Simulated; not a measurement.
# Calculations on Al48O71N

### Relaxation

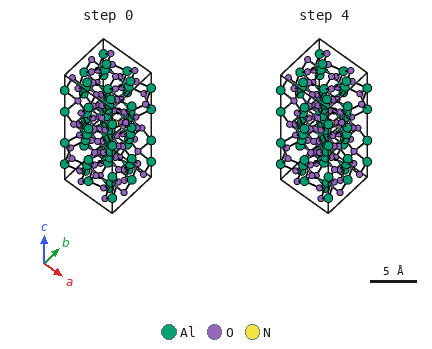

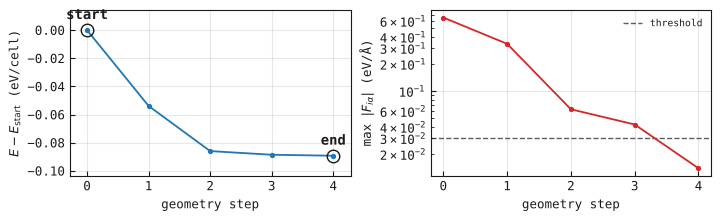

First and last geometry of a relaxation of a defect cell of composition Al48O71N (cell charge +1), with the history of the run. The picture is a ball-and-stick view of the cell of the calculation, seen from a free direction.

Method: DFT, HSE06, PAW, plane waves. Set-up: plane-wave cutoff 420 eV; k-point mesh 1 × 1 × 1; mesh shifted by (0.25, 0.25, 0.25); collinear spin; atoms relaxed in a fixed cell; force threshold 0.03 eV/Å; at most 80 steps.

> Read the history and describe the run.

It converged. Over 4 geometry steps the energy falls by 89.3 meV per cell of the calculation. Largest force component: 0.66 eV/Å at the start, 0.014 eV/Å at the end. The largest move is that of the N atom, 0.080 Å along [−1 −1 0]. By element the largest moves are N 0.080 Å, Al 0.041 Å, O 0.022 Å. The cell stays as it was. Among the contacts that change: Al–N 2.183 → 2.280 Å, Al–O 1.881 → 1.854 Å, Al–O 1.812 → 1.789 Å, Al–O 1.915 → 1.931 Å. Among the angles between lasting bonds that change: Al–N–Al 130.3° → 134.6°, O–Al–N 92.8° → 89.6°, O–Al–O 159.5° → 156.6°. The run took 69 s on 1 × NVIDIA GB200 with 8 threads of Arm Neoverse-V2, peak memory 4.2 GiB.

Limits of the set-up: the cell is charged, on a uniform background, and energies carry no finite-size correction.

### Relaxation

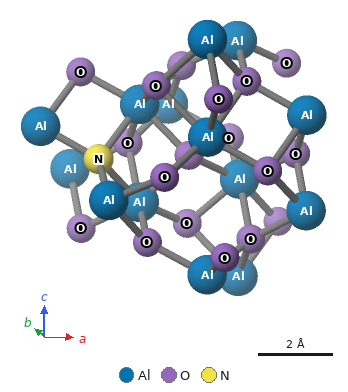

This is the input geometry for a relaxation of a defect cell of composition Al48O71N (cell charge −1). Style: ball-and-stick. Shown: the atoms within 4.2 Å of the atom that moves most (axes of the cell of the calculation), slightly off an axis.

These are results of DFT, PBEsol, PAW, plane waves, not measurements.

Settings: plane-wave cutoff 420 eV; k-point mesh 1 × 1 × 1; mesh shifted by (0.25, 0.25, 0.25); no spin polarisation; atoms relaxed in a fixed cell; force threshold 0.03 eV/Å; at most 80 steps.

```
Al O N
1.0
     9.54786    0.00000    0.00000
    -4.77393    8.26869    0.00000
     0.00000    0.00000   13.01358
Al O N
48 71 1
Cartesian
  2.3518 1.3585 2.4237
  -0.0228 5.5248 2.4054
  7.1510 1.4016 2.4319
  4.7737 5.5379 2.4523
  0.0222 2.7276 0.2324
  -2.3822 6.9004 0.2538
  4.7998 2.7684 0.2454
  2.3629 6.8884 0.2323
  0.0018 2.7178 4.0989
  -2.3909 6.8777 4.0770
  4.7665 2.7959 4.0953
  2.3841 6.8858 4.0938
  -0.0128 2.7296 6.7923
  -2.3525 6.9010 6.7538
  4.7863 2.7618 6.7819
  2.3878 6.8881 6.7640
  4.7758 8.2509 4.5682
  7.1507 4.1065 4.6261
  4.7657 0.0192 4.6007
  2.3835 4.1093 4.6185
  0.0102 0.0028 1.8870
  7.1496 4.1410 1.9296
  4.7674 0.0187 1.9455
  2.3748 4.1562 1.9198
  4.7530 8.2501 8.4365
  7.1704 4.1052 8.4188
  -0.0075 8.2451 8.4114
  2.4180 4.1401 8.4381
  -0.0058 0.0297 11.0870
  7.1537 4.1309 11.1015
  4.7538 0.0017 11.1126
  2.3686 4.1344 11.0563
  2.3854 1.3728 8.9251
  -0.0023 5.4926 8.9077
  7.1536 1.3912 8.8938
  4.7853 5.5474 8.9206
  2.3795 1.3888 6.2672
  -0.0363 5.5297 6.2671
  7.1816 1.4073 6.2735
  4.7915 5.4943 6.2334
  2.3956 1.3879 12.7966
  0.0462 5.5387 12.7517
  7.1616 1.3501 12.7694
  4.7603 5.5247 12.7757
  -0.0084 2.7366 10.6049
  -2.4094 6.8732 10.5732
  4.7859 2.7888 10.5621
  2.3615 6.9091 10.5956
  1.4604 0.0262 3.2354
  -0.9281 4.1186 3.2438
  6.2137 0.0043 3.2285
  3.8088 4.1614 3.2903
  3.1231 0.1195 1.1016
  0.7062 4.2838 1.0419
  7.9066 0.1410 1.1034
  5.4855 4.2346 1.0341
  8.8161 1.2405 3.2696
  -3.0914 5.3899 3.2215
  4.0421 1.2516 3.2294
  1.6711 5.3849 3.2683
  1.6731 2.8709 3.2674
  -0.7030 6.9985 3.2650
  6.4491 2.8387 3.2251
  4.0467 6.9969 3.2446
  0.9468 1.3491 1.0956
  -1.4505 5.5455 1.1125
  5.6844 1.3770 1.0793
  3.2891 5.5053 1.0860
  1.6661 0.1152 7.5817
  -0.7167 4.2322 7.5595
  6.4261 0.1170 7.5563
  0.7432 1.4722 5.4428
  -1.6360 5.6229 5.3778
  5.4906 1.4957 5.4112
  3.1073 5.6058 5.3958
  -1.4646 2.7439 5.3998
  -3.8401 6.9092 5.4471
  3.3018 2.7563 5.4363
  0.9381 6.8524 5.4177
  -0.7500 1.4931 11.9629
  -3.1254 5.6511 11.9593
  4.0367 1.4773 11.9051
  1.6643 5.6195 11.9243
  7.8732 2.8410 9.7343
  -4.0260 6.9904 9.7690
  3.1258 2.8470 9.7401
  0.7162 7.0041 9.7658
  3.1328 2.6203 1.0712
  0.7334 6.7423 1.0697
  7.9219 2.6830 1.0741
  5.4869 6.7855 1.0924
  3.8503 1.3949 7.6091
  1.4606 5.5207 7.5901
  8.6223 1.3534 7.5771
  6.2039 5.4876 7.6093
  1.6293 2.6404 7.5602
  -0.7218 6.7748 7.5718
  6.4060 2.6451 7.5316
  4.0683 6.7864 7.5938
  0.7325 4.0334 5.4087
  -1.6591 8.1633 5.3994
  5.4875 4.0152 5.4364
  3.1256 8.1436 5.4171
  1.4674 2.7573 11.9447
  -0.9499 6.8833 11.9218
  6.2036 2.7750 11.9526
  3.8476 6.9391 11.9312
  3.3243 0.0037 9.7479
  0.9200 4.1396 9.7927
  8.1093 0.0255 9.7357
  5.7090 4.1245 9.7496
  0.7331 1.2502 9.7609
  -1.6745 5.3938 9.7603
  5.5145 1.2684 9.7908
  3.1501 5.4273 9.7442
  -0.7138 4.0101 11.9429
  -3.1167 8.1725 11.9329
  4.0646 3.9877 11.9209
  1.6924 8.1682 11.9491
  4.0305 4.2478 7.6078
```

What does the optimiser find from here?

Answer. The energy falls by 2.033 eV per cell of the calculation in 3 geometry steps. Largest force component: 2.3 eV/Å at the start, 0.018 eV/Å at the end. The atom that moves furthest is O95 (0.097 Å roughly along [2 1 0]). By element the largest moves are O 0.097 Å, Al 0.094 Å, N 0.039 Å. The cell stays as it was. Near-neighbour distances that change, for instance: Al40–N120 2.005 → 1.895 Å, Al14–O95 1.927 → 1.820 Å, Al36–N120 1.996 → 1.895 Å, Al15–O98 1.789 → 1.881 Å. Among the angles between lasting bonds that change: Al36–O95–Al40 87.0° → 80.2°, O95–Al36–O115 163.1° → 169.5°, O77–Al40–O102 104.2° → 98.3°.

History of the run:

```json
{"step": "0", "E − E(0), meV/atom": "0.00", "largest force component, eV/Å": "2.3062"}
{"step": "1", "E − E(0), meV/atom": "-11.81", "largest force component, eV/Å": "1.1494"}
{"step": "2", "E − E(0), meV/atom": "-16.91", "largest force component, eV/Å": "0.1197"}
{"step": "3", "E − E(0), meV/atom": "-16.94", "largest force component, eV/Å": "0.0175"}
```

After the run, drawn alike:

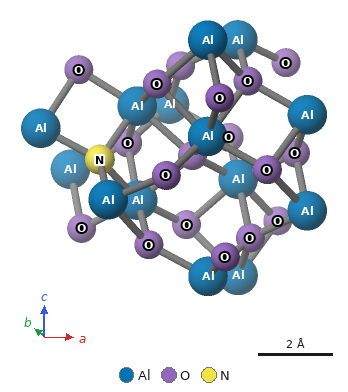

Limits of the set-up: the cell is charged, on a uniform background, and energies carry no finite-size correction.

### Defect

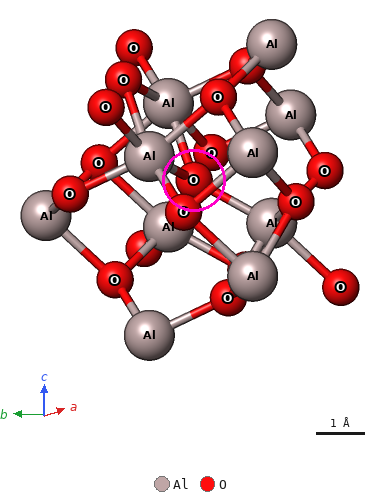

Perfect Al2O3. The picture is a ball-and-stick view of the atoms within 3.8 Å of one point, seen from a free direction.

These are results of DFT, HSE06, PAW, plane waves, not measurements. Settings: plane-wave cutoff 420 eV; k-point mesh 1 × 1 × 1; mesh shifted by (0.25, 0.25, 0.25); collinear spin. Fermi-Dirac smearing of 0.01 eV. A uniform background neutralises the charged cell. The axes drawn are those of the host's conventional cell.

An oxygen atom is replaced by nitrogen at the ringed place, in charge state +1. The supercell has 120 sites, and the atoms are relaxed at the host's cell.

Q: Predict the relaxed surroundings of the defect.

A: In the host the O atom has 4 Al at 1.86 to 1.98 Å; the N atom ends with 4 Al at 1.93 to 2.28 Å. Of the host's atoms, an aluminium atom moves furthest from its site, by 0.18 Å. The N atom itself moves 0.24 Å from where it was put. The cell's net moment is 2.00 μB.

The relaxed defect, seen from the same direction:

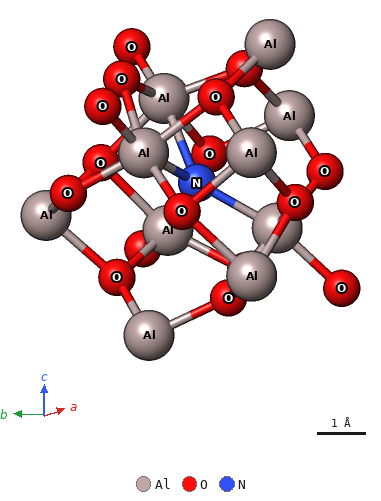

Limits of the set-up: the cell is charged, on a uniform background, and energies carry no finite-size correction.

### Defect

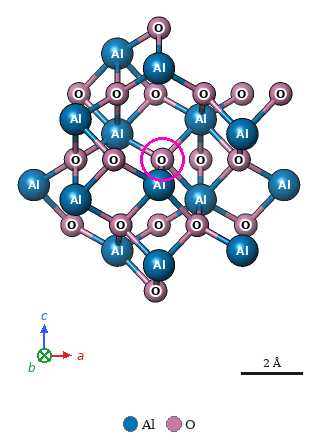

Perfect Al$_{2}$O$_{3}$. Style: ball-and-stick. Shown: the atoms within 4.6 Å of one point, in a slice 5.0 Å thick across the line of sight, along the b axis.

Level of theory: DFT, HSE06, PAW, plane waves. (plane-wave cutoff 420 eV; k-point mesh 1 × 1 × 1; mesh shifted by (0.25, 0.25, 0.25); no spin polarisation) Fermi-Dirac smearing of 0.01 eV. A uniform background neutralises the charged cell. The axes drawn are those of the host's conventional cell.

An oxygen atom is replaced by nitrogen at the ringed place, in charge state −1. The supercell has 120 sites, and the atoms are relaxed at the host's cell.

> Predict the relaxed surroundings of the defect.

In the host the O atom has 4 Al at 1.86 to 1.97 Å; the N atom ends with 4 Al at 1.82 to 1.89 Å. Of the host's atoms, an aluminium atom moves furthest from its site, by 0.06 Å.

The relaxed defect, seen from the same direction:

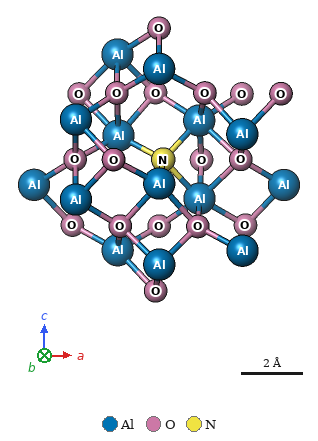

Limits of the set-up: the cell is charged, on a uniform background, and energies carry no finite-size correction.
